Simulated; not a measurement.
```sh
dft run in.yaml --threads 4 --pin off --events-out ev --progress --plain --max-ram 10444MiB
```

```yaml
crystal:
  periodic: [false, false, false]
  atoms:
    - {symbol: F, position_ang: [1.476244, -0.492768, 1.129807]}
    - {symbol: C, position_ang: [0.934230, -0.093434, -0.036748]}
    - {symbol: F, position_ang: [1.365121, -0.953639, -0.979340]}
    - {symbol: Si, position_ang: [-0.988578, -0.021152, 0.048767]}
    - {symbol: Cl, position_ang: [1.586113, 1.521308, -0.423937]}
    - {symbol: H, position_ang: [-1.341128, 0.945076, 1.112173]}
    - {symbol: H, position_ang: [-1.467137, 0.421814, -1.279196]}
    - {symbol: H, position_ang: [-1.472666, -1.384405, 0.372574]}
basis:
  gaussian: {orbitals: def2-TZVPP}
correlation: {method: ccsd_t}
```

What structure does this define?

The molecule is CH₃ClF₂Si. As SMILES it reads `FC(F)([SiH3])Cl`. It has no ring. Among its groups: C–F bond, C–Cl bond, Si–H bond. The point group is Cs. Coordination: 1 C tetrahedral; 1 Si tetrahedral.

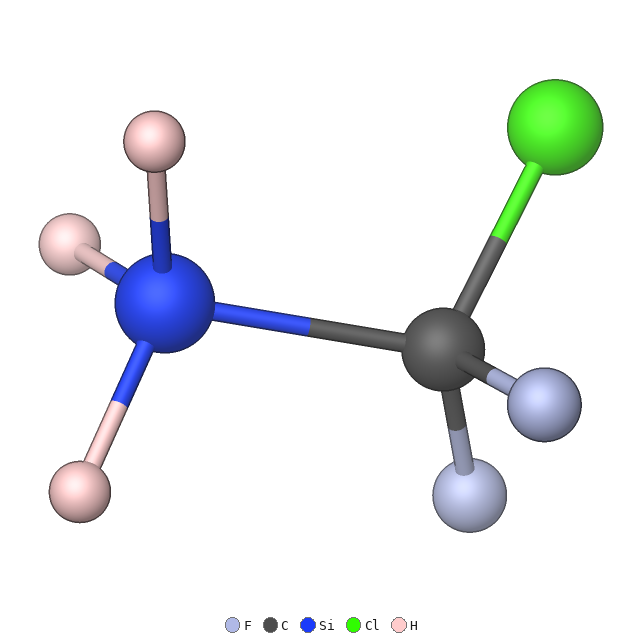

Timing: the CCSD(T)/def2-TZVPP single point behind this (8 atoms in its input) needed 96 s (wall time) on 4 threads of Arm Neoverse V1. The host was shared, and the program was a development build.
